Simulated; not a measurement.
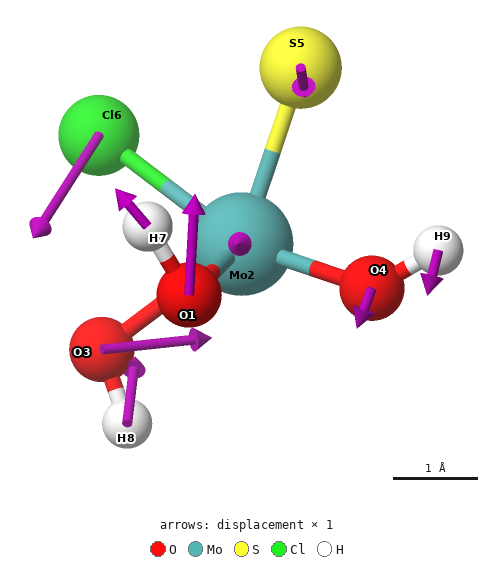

A relaxation of MoH3SO3Cl (coarse preliminary run). The starting structure is drawn; purple arrows show the displacements, at their true length. The two geometries are superimposed by the best rigid fit.

The picture is a ball-and-stick view, seen at a tilt.

The start comes from a force field.

The calculation used an electronic-structure code, RKS PBE-D4/def2-SVP. Settings: force threshold 0.03 eV/Å; at most 200 steps.

What did the optimiser do to the structure, and how much energy did it gain?

The largest move after the best rigid fit is that of Cl6, 2.11 Å. Largest moves by element: Cl 2.11 Å, O 1.45 Å, H 1.23 Å, S 0.67 Å, Mo 0.43 Å. Among the contacts that change: O1–Mo2 2.218 → 1.886 Å, Mo2–O3 2.151 → 1.877 Å, Mo2–O4 2.005 → 1.873 Å, Mo2–S5 2.234 → 2.118 Å. Bond angles that change, for instance: O1–Mo2–O3 79.5° → 149.2°, O3–Mo2–S5 144.7° → 103.8°, O1–Mo2–Cl6 114.7° → 77.9°. After 63 accepted moves (72 points after the start) the energy has fallen by 119.7 kcal/mol. Largest force component: 4.5 eV/Å at the start, 0.02 eV/Å at the end. The line search rejected the trial steps at points 12, 32, 34, 37, 45, 48, 53, 60 and more of the run, counted from 0. The forces were under the threshold at step 33 (counted from 0), but the run went on from there.

Timing: the run behind this (9 atoms in its input) took 2.5 min (wall time) on 4 threads of Arm Neoverse V2. Command: `dft run in.yaml --threads 4 --pin off --events-out ev --progress --plain --max-ram 11315MiB`. The host was shared, so the time is rough. The program was a development build.
